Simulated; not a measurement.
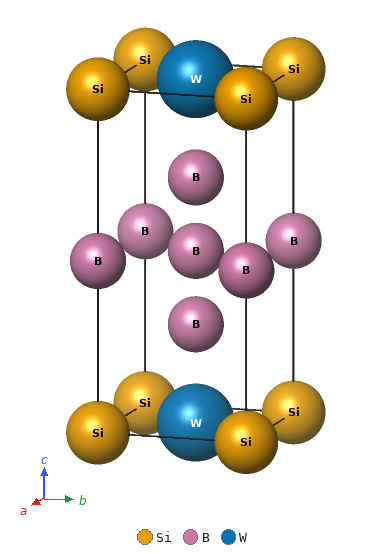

Figure: spheres-only view slightly off an axis. The wireframe shows the conventional unit cell. Cell: a = 3.34 Å, b = 3.34 Å, c = 7.52 Å, α = 90.00°, β = 90.00°, γ = 90.00°.

It goes back to a random cell made by a generator, so it need not be a real form of the compound. Earlier steps of the study, as a rule a relaxation of our own, may have changed the cell and positions, so they can lie some per cent off the listed ones. It went into a calculation with the program.

**Caption:**

Its composition is SiB₄W. Symmetry: P4/mmm (No. 123), primitive tetragonal lattice. Cell content: 1 Si, 4 B, 1 W, that is 1 formula unit. Each Si atom is coordinated by four W in a square planar arrangement at about 2.4 Å. About every W there are four Si and two B in a distorted octahedral arrangement (about 2.4 Å to Si, 2.2 Å to B). B takes three kinds of site: 2h with one B and one W in a nearly linear arrangement (about 1.6 Å to B, 2.2 Å to W); 1b with no bonds drawn; 1d with two B in a linear arrangement at about 1.6 Å. Not all metal-metal contacts are counted.

The numbers come from DFT PBE, scalar-relativistic, plane waves, PAW, using a kinetic-energy cutoff of 420 eV, k-mesh 12×12×6, Gaussian smearing of 0.1 eV, no spin polarisation.

**Classify it as metallic or gapped, with the value.**

A metal: bands cross the Fermi level.

**List the Bader charges.**

Si +0.14 e; B -0.19 to +0.09 e; W +0.29 e.

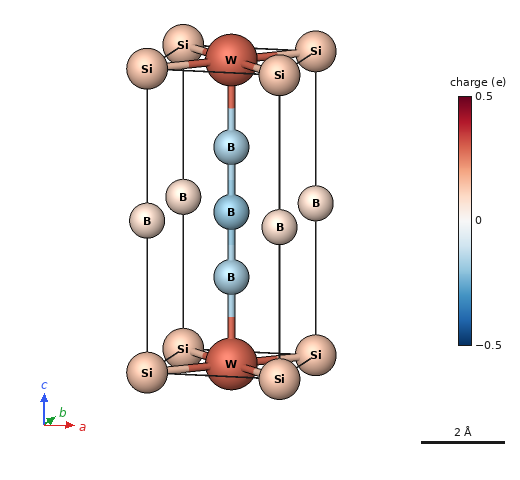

The atoms coloured by those charges. The run's cell of 6 atoms is drawn.

**Is the structure relaxed at this level of theory?**

Yes. All forces vanish to within 0.01 eV/Å. The pressure is 0.0 GPa, close to zero.
